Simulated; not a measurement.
Molecular dynamics of BH$_{3}$ClOF (part 1 of 5)

- system: BH$_{3}$ClOF
- method: RKS BLYP/def2-SVP

It belongs to a series of runs on one base structure; here: dynamics from the highest image of the converged band. Figures and captions count atoms from 1; the log counts them from 0 in places.

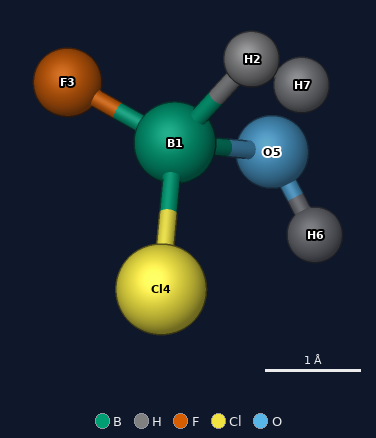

The starting structure (ball-and-stick view, seen at a tilt; atoms are numbered from 1 in the order of the input). Bond lengths as drawn: B–Cl 1.82 Å, B–F 1.35 Å, B–H 1.39 Å, B–O 1.56 Å and H–O 0.98 Å.

Input file
```yaml
crystal:
  periodic: [false, false, false]
  atoms:
    - { symbol: B, position_ang: [-0.003109, -0.268326, -0.003405] }
    - { symbol: H, position_ang: [-0.125947, 0.154461, 1.316407] }
    - { symbol: F, position_ang: [1.184893, 0.141602, -0.484808] }
    - { symbol: Cl, position_ang: [-1.512676, 0.215142, -0.899502] }
    - { symbol: O, position_ang: [0.015641, -1.776333, 0.405959] }
    - { symbol: H, position_ang: [-0.844833, -2.184009, 0.168429] }
    - { symbol: H, position_ang: [-0.139268, -0.904436, 1.31942] }
basis:
  gaussian: { orbitals: def2-SVP }
hamiltonian:
  xc: blyp
md:
  timestep: 0.5
  n_steps: 200
  ensemble: nve
  temperature: 100.0
  initial_velocities: maxwell_boltzmann
  seed: 7048
```

Launched with:
```bash
dft run input.yaml --threads 1 --pin off --max-ram 2048MiB --backend cpu --events-out ev --progress --plain --runs-dir out
```

The program's output
```
Engine: dft, x86_64-unknown-linux-gnu
Functional definition: BLYP
  parameter beta = 0.0042
  parameter a = 0.04918
  parameter b = 0.132
  parameter c = 0.2533
  parameter d = 0.349
  exchange = b88_x(beta = beta)
  correlation = lyp_c(a = a, b = b, c = c, d = d)
814 factors; their error is unknown
mean field evaluation 1: about -17999.2159 eV, gradient 5.4e1 eV
mean field evaluation 2: about -17980.1120 eV, gradient 1.1e2 eV
mean field evaluation 4: about -18004.0008 eV, gradient 5.8e0 eV
mean field evaluation 8: about -18004.0574 eV, gradient 1.1e-1 eV
mean field evaluation 16: about -18004.0210 eV, gradient 4.0e-5 eV
mean field -18004.02100226 eV, -661.6355682693 hartree, gradient 4.0e-5 eV, S^2 0.000000; 0 other end points of the search recorded, 0 dependent functions left out
the calculation of the forces begins
reference -18004.02126576 eV, -661.6355779527 hartree; 21, 21 occupied and 54, 54 virtual orbitals, 814 factors
md step     0: t =     0.00 fs  T =   100.0 K  F+E_penalty+E_count = -18004.02100226 eV  E_kin = 0.064630 eV  conserved = -18003.95637226 eV  (26 SCF iters)
these checks for a lower state are left out or cut short: starts, cluster_reference, orbital_swaps, neighbouring_geometries, increment
814 factors; their error is unknown
mean field -18004.02032143 eV, -661.6355432492 hartree, gradient 8.8e-6 eV, S^2 0.000000; 0 other end points of the search recorded, 0 dependent functions left out
the calculation of the forces begins
reference -18004.02058480 eV, -661.6355529278 hartree; 21, 21 occupied and 54, 54 virtual orbitals, 814 factors
md step     1: t =     0.50 fs  T =    99.0 K  F+E_penalty+E_count = -18004.02032143 eV  E_kin = 0.063953 eV  conserved = -18003.95636793 eV  (31 SCF iters)
[... from here on the SCF iterations and repeated set-up lines of each step are left out, up to the last step ...]
md step     2: t =     1.00 fs  T =    96.1 K  F+E_penalty+E_count = -18004.01847912 eV  E_kin = 0.062126 eV  conserved = -18003.95635328 eV  (31 SCF iters)
md step     3: t =     1.50 fs  T =    91.9 K  F+E_penalty+E_count = -18004.01571194 eV  E_kin = 0.059380 eV  conserved = -18003.95633166 eV  (31 SCF iters)
md step     4: t =     2.00 fs  T =    86.7 K  F+E_penalty+E_count = -18004.01236473 eV  E_kin = 0.056057 eV  conserved = -18003.95630738 eV  (31 SCF iters)
md step     5: t =     2.50 fs  T =    81.3 K  F+E_penalty+E_count = -18004.00882331 eV  E_kin = 0.052539 eV  conserved = -18003.95628454 eV  (30 SCF iters)
md step     6: t =     3.00 fs  T =    76.1 K  F+E_penalty+E_count = -18004.00545035 eV  E_kin = 0.049184 eV  conserved = -18003.95626592 eV  (30 SCF iters)
md step     7: t =     3.50 fs  T =    71.6 K  F+E_penalty+E_count = -18004.00254171 eV  E_kin = 0.046289 eV  conserved = -18003.95625252 eV  (31 SCF iters)
md step     8: t =     4.00 fs  T =    68.2 K  F+E_penalty+E_count = -18004.00031189 eV  E_kin = 0.044069 eV  conserved = -18003.95624330 eV  (31 SCF iters)
md step     9: t =     4.50 fs  T =    66.0 K  F+E_penalty+E_count = -18003.99890830 eV  E_kin = 0.042672 eV  conserved = -18003.95623643 eV  (31 SCF iters)
md step    10: t =     5.00 fs  T =    65.3 K  F+E_penalty+E_count = -18003.99844100 eV  E_kin = 0.042211 eV  conserved = -18003.95622997 eV  (31 SCF iters)
md step    11: t =     5.50 fs  T =    66.2 K  F+E_penalty+E_count = -18003.99901272 eV  E_kin = 0.042790 eV  conserved = -18003.95622295 eV  (31 SCF iters)
md step    12: t =     6.00 fs  T =    68.9 K  F+E_penalty+E_count = -18004.00073390 eV  E_kin = 0.044518 eV  conserved = -18003.95621567 eV  (31 SCF iters)
md step    13: t =     6.50 fs  T =    73.5 K  F+E_penalty+E_count = -18004.00371796 eV  E_kin = 0.047509 eV  conserved = -18003.95620917 eV  (31 SCF iters)
md step    14: t =     7.00 fs  T =    80.2 K  F+E_penalty+E_count = -18004.00806580 eV  E_kin = 0.051862 eV  conserved = -18003.95620402 eV  (31 SCF iters)
md step    15: t =     7.50 fs  T =    89.2 K  F+E_penalty+E_count = -18004.01385783 eV  E_kin = 0.057659 eV  conserved = -18003.95619919 eV  (31 SCF iters)
md step    16: t =     8.00 fs  T =   100.5 K  F+E_penalty+E_count = -18004.02117064 eV  E_kin = 0.064979 eV  conserved = -18003.95619181 eV  (27 SCF iters)
md step    17: t =     8.50 fs  T =   114.4 K  F+E_penalty+E_count = -18004.03012212 eV  E_kin = 0.073944 eV  conserved = -18003.95617810 eV  (31 SCF iters)
md step    18: t =     9.00 fs  T =   131.2 K  F+E_penalty+E_count = -18004.04093075 eV  E_kin = 0.084776 eV  conserved = -18003.95615497 eV  (31 SCF iters)
md step    19: t =     9.50 fs  T =   151.4 K  F+E_penalty+E_count = -18004.05396368 eV  E_kin = 0.097841 eV  conserved = -18003.95612218 eV  (31 SCF iters)
md step    20: t =    10.00 fs  T =   175.9 K  F+E_penalty+E_count = -18004.06974565 eV  E_kin = 0.113663 eV  conserved = -18003.95608279 eV  (31 SCF iters)
md step    21: t =    10.50 fs  T =   205.6 K  F+E_penalty+E_count = -18004.08891473 eV  E_kin = 0.132871 eV  conserved = -18003.95604374 eV  (31 SCF iters)
md step    22: t =    11.00 fs  T =   241.5 K  F+E_penalty+E_count = -18004.11212138 eV  E_kin = 0.156106 eV  conserved = -18003.95601529 eV  (31 SCF iters)
md step    23: t =    11.50 fs  T =   284.5 K  F+E_penalty+E_count = -18004.13988197 eV  E_kin = 0.183872 eV  conserved = -18003.95600948 eV  (30 SCF iters)
md step    24: t =    12.00 fs  T =   334.8 K  F+E_penalty+E_count = -18004.17241047 eV  E_kin = 0.216372 eV  conserved = -18003.95603806 eV  (30 SCF iters)
md step    25: t =    12.50 fs  T =   392.0 K  F+E_penalty+E_count = -18004.20946921 eV  E_kin = 0.253362 eV  conserved = -18003.95610700 eV  (30 SCF iters)
md step    26: t =    13.00 fs  T =   455.1 K  F+E_penalty+E_count = -18004.25031822 eV  E_kin = 0.294110 eV  conserved = -18003.95620818 eV  (30 SCF iters)
md step    27: t =    13.50 fs  T =   522.3 K  F+E_penalty+E_count = -18004.29388659 eV  E_kin = 0.337579 eV  conserved = -18003.95630759 eV  (30 SCF iters)
md step    28: t =    14.00 fs  T =   592.5 K  F+E_penalty+E_count = -18004.33930894 eV  E_kin = 0.382963 eV  conserved = -18003.95634603 eV  (31 SCF iters)
md step    29: t =    14.50 fs  T =   666.2 K  F+E_penalty+E_count = -18004.38680705 eV  E_kin = 0.430548 eV  conserved = -18003.95625942 eV  (30 SCF iters)
md step    30: t =    15.00 fs  T =   746.5 K  F+E_penalty+E_count = -18004.43851756 eV  E_kin = 0.482474 eV  conserved = -18003.95604369 eV  (29 SCF iters)
md step    31: t =    15.50 fs  T =   839.5 K  F+E_penalty+E_count = -18004.49834998 eV  E_kin = 0.542537 eV  conserved = -18003.95581336 eV  (30 SCF iters)
md step    32: t =    16.00 fs  T =   950.6 K  F+E_penalty+E_count = -18004.57012648 eV  E_kin = 0.614363 eV  conserved = -18003.95576392 eV  (31 SCF iters)
md step    33: t =    16.50 fs  T =  1081.1 K  F+E_penalty+E_count = -18004.65469696 eV  E_kin = 0.698690 eV  conserved = -18003.95600697 eV  (30 SCF iters)
md step    34: t =    17.00 fs  T =  1225.4 K  F+E_penalty+E_count = -18004.74839992 eV  E_kin = 0.791959 eV  conserved = -18003.95644045 eV  (27 SCF iters)
md step    35: t =    17.50 fs  T =  1373.7 K  F+E_penalty+E_count = -18004.84463132 eV  E_kin = 0.887804 eV  conserved = -18003.95682756 eV  (30 SCF iters)
md step    36: t =    18.00 fs  T =  1516.9 K  F+E_penalty+E_count = -18004.93739088 eV  E_kin = 0.980396 eV  conserved = -18003.95699513 eV  (30 SCF iters)
md step    37: t =    18.50 fs  T =  1651.0 K  F+E_penalty+E_count = -18005.02397115 eV  E_kin = 1.067037 eV  conserved = -18003.95693465 eV  (30 SCF iters)
md step    38: t =    19.00 fs  T =  1777.0 K  F+E_penalty+E_count = -18005.10520840 eV  E_kin = 1.148448 eV  conserved = -18003.95676086 eV  (30 SCF iters)
md step    39: t =    19.50 fs  T =  1898.8 K  F+E_penalty+E_count = -18005.18380698 eV  E_kin = 1.227188 eV  conserved = -18003.95661893 eV  (30 SCF iters)
md step    40: t =    20.00 fs  T =  2019.9 K  F+E_penalty+E_count = -18005.26209266 eV  E_kin = 1.305472 eV  conserved = -18003.95662019 eV  (29 SCF iters)
md step    41: t =    20.50 fs  T =  2140.5 K  F+E_penalty+E_count = -18005.34022579 eV  E_kin = 1.383410 eV  conserved = -18003.95681530 eV  (29 SCF iters)
md step    42: t =    21.00 fs  T =  2256.2 K  F+E_penalty+E_count = -18005.41539024 eV  E_kin = 1.458213 eV  conserved = -18003.95717741 eV  (29 SCF iters)
md step    43: t =    21.50 fs  T =  2359.1 K  F+E_penalty+E_count = -18005.48225214 eV  E_kin = 1.524664 eV  conserved = -18003.95758797 eV  (29 SCF iters)
md step    44: t =    22.00 fs  T =  2440.1 K  F+E_penalty+E_count = -18005.53486626 eV  E_kin = 1.577018 eV  conserved = -18003.95784831 eV  (28 SCF iters)
md step    45: t =    22.50 fs  T =  2494.2 K  F+E_penalty+E_count = -18005.56974177 eV  E_kin = 1.611977 eV  conserved = -18003.95776474 eV  (27 SCF iters)
md step    46: t =    23.00 fs  T =  2524.1 K  F+E_penalty+E_count = -18005.58863565 eV  E_kin = 1.631311 eV  conserved = -18003.95732442 eV  (27 SCF iters)
md step    47: t =    23.50 fs  T =  2540.2 K  F+E_penalty+E_count = -18005.59851339 eV  E_kin = 1.641709 eV  conserved = -18003.95680459 eV  (27 SCF iters)
md step    48: t =    24.00 fs  T =  2554.1 K  F+E_penalty+E_count = -18005.60730533 eV  E_kin = 1.650717 eV  conserved = -18003.95658840 eV  (27 SCF iters)
md step    49: t =    24.50 fs  T =  2571.0 K  F+E_penalty+E_count = -18005.61837175 eV  E_kin = 1.661607 eV  conserved = -18003.95676487 eV  (28 SCF iters)
md step    50: t =    25.00 fs  T =  2587.3 K  F+E_penalty+E_count = -18005.62920819 eV  E_kin = 1.672160 eV  conserved = -18003.95704802 eV  (28 SCF iters)
md step    51: t =    25.50 fs  T =  2597.0 K  F+E_penalty+E_count = -18005.63557612 eV  E_kin = 1.678471 eV  conserved = -18003.95710531 eV  (28 SCF iters)
md step    52: t =    26.00 fs  T =  2598.8 K  F+E_penalty+E_count = -18005.63646230 eV  E_kin = 1.679610 eV  conserved = -18003.95685264 eV  (27 SCF iters)
md step    53: t =    26.50 fs  T =  2597.9 K  F+E_penalty+E_count = -18005.63549440 eV  E_kin = 1.679043 eV  conserved = -18003.95645114 eV  (27 SCF iters)
md step    54: t =    27.00 fs  T =  2603.5 K  F+E_penalty+E_count = -18005.63873635 eV  E_kin = 1.682628 eV  conserved = -18003.95610867 eV  (27 SCF iters)
md step    55: t =    27.50 fs  T =  2623.5 K  F+E_penalty+E_count = -18005.65150569 eV  E_kin = 1.695544 eV  conserved = -18003.95596169 eV  (27 SCF iters)
md step    56: t =    28.00 fs  T =  2661.3 K  F+E_penalty+E_count = -18005.67606255 eV  E_kin = 1.719984 eV  conserved = -18003.95607815 eV  (27 SCF iters)
md step    57: t =    28.50 fs  T =  2714.0 K  F+E_penalty+E_count = -18005.71051686 eV  E_kin = 1.754071 eV  conserved = -18003.95644579 eV  (27 SCF iters)
md step    58: t =    29.00 fs  T =  2772.9 K  F+E_penalty+E_count = -18005.74907991 eV  E_kin = 1.792128 eV  conserved = -18003.95695173 eV  (27 SCF iters)
md step    59: t =    29.50 fs  T =  2825.9 K  F+E_penalty+E_count = -18005.78382171 eV  E_kin = 1.826411 eV  conserved = -18003.95741058 eV  (27 SCF iters)
md step    60: t =    30.00 fs  T =  2862.4 K  F+E_penalty+E_count = -18005.80759871 eV  E_kin = 1.849982 eV  conserved = -18003.95761654 eV  (27 SCF iters)
md step    61: t =    30.50 fs  T =  2877.6 K  F+E_penalty+E_count = -18005.81723424 eV  E_kin = 1.859780 eV  conserved = -18003.95745411 eV  (27 SCF iters)
md step    62: t =    31.00 fs  T =  2875.0 K  F+E_penalty+E_count = -18005.81514755 eV  E_kin = 1.858105 eV  conserved = -18003.95704212 eV  (27 SCF iters)
md step    63: t =    31.50 fs  T =  2863.3 K  F+E_penalty+E_count = -18005.80728621 eV  E_kin = 1.850531 eV  conserved = -18003.95675489 eV  (27 SCF iters)
md step    64: t =    32.00 fs  T =  2848.2 K  F+E_penalty+E_count = -18005.79768010 eV  E_kin = 1.840815 eV  conserved = -18003.95686494 eV  (28 SCF iters)
md step    65: t =    32.50 fs  T =  2827.3 K  F+E_penalty+E_count = -18005.78455200 eV  E_kin = 1.827306 eV  conserved = -18003.95724631 eV  (27 SCF iters)
md step    66: t =    33.00 fs  T =  2792.2 K  F+E_penalty+E_count = -18005.76212004 eV  E_kin = 1.804597 eV  conserved = -18003.95752290 eV  (27 SCF iters)
md step    67: t =    33.50 fs  T =  2736.4 K  F+E_penalty+E_count = -18005.72600731 eV  E_kin = 1.768543 eV  conserved = -18003.95746466 eV  (28 SCF iters)
md step    68: t =    34.00 fs  T =  2660.8 K  F+E_penalty+E_count = -18005.67682126 eV  E_kin = 1.719703 eV  conserved = -18003.95711778 eV  (28 SCF iters)
md step    69: t =    34.50 fs  T =  2573.2 K  F+E_penalty+E_count = -18005.61970072 eV  E_kin = 1.663032 eV  conserved = -18003.95666906 eV  (27 SCF iters)
md step    70: t =    35.00 fs  T =  2483.7 K  F+E_penalty+E_count = -18005.56153603 eV  E_kin = 1.605237 eV  conserved = -18003.95629873 eV  (27 SCF iters)
md step    71: t =    35.50 fs  T =  2401.4 K  F+E_penalty+E_count = -18005.50811877 eV  E_kin = 1.552006 eV  conserved = -18003.95611251 eV  (28 SCF iters)
md step    72: t =    36.00 fs  T =  2330.5 K  F+E_penalty+E_count = -18005.46236677 eV  E_kin = 1.506225 eV  conserved = -18003.95614142 eV  (27 SCF iters)
md step    73: t =    36.50 fs  T =  2270.5 K  F+E_penalty+E_count = -18005.42379146 eV  E_kin = 1.467444 eV  conserved = -18003.95634772 eV  (27 SCF iters)
md step    74: t =    37.00 fs  T =  2216.5 K  F+E_penalty+E_count = -18005.38914934 eV  E_kin = 1.432532 eV  conserved = -18003.95661747 eV  (28 SCF iters)
md step    75: t =    37.50 fs  T =  2162.4 K  F+E_penalty+E_count = -18005.35432131 eV  E_kin = 1.397552 eV  conserved = -18003.95676916 eV  (28 SCF iters)
md step    76: t =    38.00 fs  T =  2105.1 K  F+E_penalty+E_count = -18005.31714514 eV  E_kin = 1.360513 eV  conserved = -18003.95663264 eV  (29 SCF iters)
md step    77: t =    38.50 fs  T =  2048.1 K  F+E_penalty+E_count = -18005.27990822 eV  E_kin = 1.323705 eV  conserved = -18003.95620280 eV  (29 SCF iters)
md step    78: t =    39.00 fs  T =  2001.3 K  F+E_penalty+E_count = -18005.24920553 eV  E_kin = 1.293459 eV  conserved = -18003.95574681 eV  (30 SCF iters)
md step    79: t =    39.50 fs  T =  1974.6 K  F+E_penalty+E_count = -18005.23184936 eV  E_kin = 1.276214 eV  conserved = -18003.95563517 eV  (29 SCF iters)
md step    80: t =    40.00 fs  T =  1970.5 K  F+E_penalty+E_count = -18005.22948832 eV  E_kin = 1.273524 eV  conserved = -18003.95596467 eV  (30 SCF iters)
md step    81: t =    40.50 fs  T =  1981.7 K  F+E_penalty+E_count = -18005.23723489 eV  E_kin = 1.280790 eV  conserved = -18003.95644511 eV  (29 SCF iters)
md step    82: t =    41.00 fs  T =  1997.7 K  F+E_penalty+E_count = -18005.24783660 eV  E_kin = 1.291120 eV  conserved = -18003.95671696 eV  (28 SCF iters)
md step    83: t =    41.50 fs  T =  2012.0 K  F+E_penalty+E_count = -18005.25701438 eV  E_kin = 1.300354 eV  conserved = -18003.95666016 eV  (28 SCF iters)
md step    84: t =    42.00 fs  T =  2025.5 K  F+E_penalty+E_count = -18005.26545248 eV  E_kin = 1.309057 eV  conserved = -18003.95639511 eV  (28 SCF iters)
md step    85: t =    42.50 fs  T =  2044.0 K  F+E_penalty+E_count = -18005.27715058 eV  E_kin = 1.321032 eV  conserved = -18003.95611845 eV  (28 SCF iters)
md step    86: t =    43.00 fs  T =  2074.0 K  F+E_penalty+E_count = -18005.29642122 eV  E_kin = 1.340438 eV  conserved = -18003.95598371 eV  (28 SCF iters)
md step    87: t =    43.50 fs  T =  2118.8 K  F+E_penalty+E_count = -18005.32541973 eV  E_kin = 1.369354 eV  conserved = -18003.95606538 eV  (28 SCF iters)
md step    88: t =    44.00 fs  T =  2176.3 K  F+E_penalty+E_count = -18005.36290210 eV  E_kin = 1.406542 eV  conserved = -18003.95636020 eV  (27 SCF iters)
md step    89: t =    44.50 fs  T =  2239.7 K  F+E_penalty+E_count = -18005.40427612 eV  E_kin = 1.447488 eV  conserved = -18003.95678793 eV  (28 SCF iters)
md step    90: t =    45.00 fs  T =  2298.8 K  F+E_penalty+E_count = -18005.44293723 eV  E_kin = 1.485746 eV  conserved = -18003.95719088 eV  (28 SCF iters)
md step    91: t =    45.50 fs  T =  2344.8 K  F+E_penalty+E_count = -18005.47281676 eV  E_kin = 1.515450 eV  conserved = -18003.95736701 eV  (28 SCF iters)
md step    92: t =    46.00 fs  T =  2373.9 K  F+E_penalty+E_count = -18005.49146997 eV  E_kin = 1.534281 eV  conserved = -18003.95718856 eV  (28 SCF iters)
md step    93: t =    46.50 fs  T =  2390.6 K  F+E_penalty+E_count = -18005.50183840 eV  E_kin = 1.545072 eV  conserved = -18003.95676643 eV  (27 SCF iters)
md step    94: t =    47.00 fs  T =  2404.4 K  F+E_penalty+E_count = -18005.51040393 eV  E_kin = 1.553954 eV  conserved = -18003.95645004 eV  (28 SCF iters)
md step    95: t =    47.50 fs  T =  2422.2 K  F+E_penalty+E_count = -18005.52198735 eV  E_kin = 1.565460 eV  conserved = -18003.95652688 eV  (28 SCF iters)
md step    96: t =    48.00 fs  T =  2442.7 K  F+E_penalty+E_count = -18005.53561666 eV  E_kin = 1.578714 eV  conserved = -18003.95690258 eV  (26 SCF iters)
md step    97: t =    48.50 fs  T =  2458.1 K  F+E_penalty+E_count = -18005.54586368 eV  E_kin = 1.588656 eV  conserved = -18003.95720734 eV  (27 SCF iters)
md step    98: t =    49.00 fs  T =  2461.7 K  F+E_penalty+E_count = -18005.54819851 eV  E_kin = 1.591022 eV  conserved = -18003.95717609 eV  (25 SCF iters)
md step    99: t =    49.50 fs  T =  2454.3 K  F+E_penalty+E_count = -18005.54302979 eV  E_kin = 1.586205 eV  conserved = -18003.95682442 eV  (25 SCF iters)
md step   100: t =    50.00 fs  T =  2443.7 K  F+E_penalty+E_count = -18005.53567551 eV  E_kin = 1.579331 eV  conserved = -18003.95634421 eV  (26 SCF iters)
md step   101: t =    50.50 fs  T =  2441.0 K  F+E_penalty+E_count = -18005.53354565 eV  E_kin = 1.577604 eV  conserved = -18003.95594182 eV  (25 SCF iters)
md step   102: t =    51.00 fs  T =  2455.8 K  F+E_penalty+E_count = -18005.54291216 eV  E_kin = 1.587153 eV  conserved = -18003.95575952 eV  (25 SCF iters)
md step   103: t =    51.50 fs  T =  2492.3 K  F+E_penalty+E_count = -18005.56661523 eV  E_kin = 1.610759 eV  conserved = -18003.95585618 eV  (25 SCF iters)
md step   104: t =    52.00 fs  T =  2548.2 K  F+E_penalty+E_count = -18005.60310545 eV  E_kin = 1.646900 eV  conserved = -18003.95620525 eV  (25 SCF iters)
md step   105: t =    52.50 fs  T =  2615.2 K  F+E_penalty+E_count = -18005.64690339 eV  E_kin = 1.690214 eV  conserved = -18003.95668965 eV  (25 SCF iters)
md step   106: t =    53.00 fs  T =  2682.1 K  F+E_penalty+E_count = -18005.69052424 eV  E_kin = 1.733415 eV  conserved = -18003.95710935 eV  (24 SCF iters)
md step   107: t =    53.50 fs  T =  2739.2 K  F+E_penalty+E_count = -18005.72762328 eV  E_kin = 1.770370 eV  conserved = -18003.95725333 eV  (25 SCF iters)
md step   108: t =    54.00 fs  T =  2783.6 K  F+E_penalty+E_count = -18005.75613080 eV  E_kin = 1.799073 eV  conserved = -18003.95705801 eV  (25 SCF iters)
md step   109: t =    54.50 fs  T =  2819.5 K  F+E_penalty+E_count = -18005.77899809 eV  E_kin = 1.822258 eV  conserved = -18003.95674007 eV  (27 SCF iters)
md step   110: t =    55.00 fs  T =  2853.5 K  F+E_penalty+E_count = -18005.80085254 eV  E_kin = 1.844188 eV  conserved = -18003.95666479 eV  (26 SCF iters)
md step   111: t =    55.50 fs  T =  2886.8 K  F+E_penalty+E_count = -18005.82268613 eV  E_kin = 1.865714 eV  conserved = -18003.95697220 eV  (27 SCF iters)
md step   112: t =    56.00 fs  T =  2912.7 K  F+E_penalty+E_count = -18005.83986654 eV  E_kin = 1.882454 eV  conserved = -18003.95741282 eV  (27 SCF iters)
md step   113: t =    56.50 fs  T =  2921.4 K  F+E_penalty+E_count = -18005.84570565 eV  E_kin = 1.888074 eV  conserved = -18003.95763129 eV  (27 SCF iters)
```

Time and hardware: a run of the BLYP/def2-SVP dynamics calculation behind this (7 atoms in its input) took 5.4 min of wall time on one thread of Arm Neoverse V1, with a peak memory of 0.15 GiB. The host was shared, so the time is rough. The program was a development build.
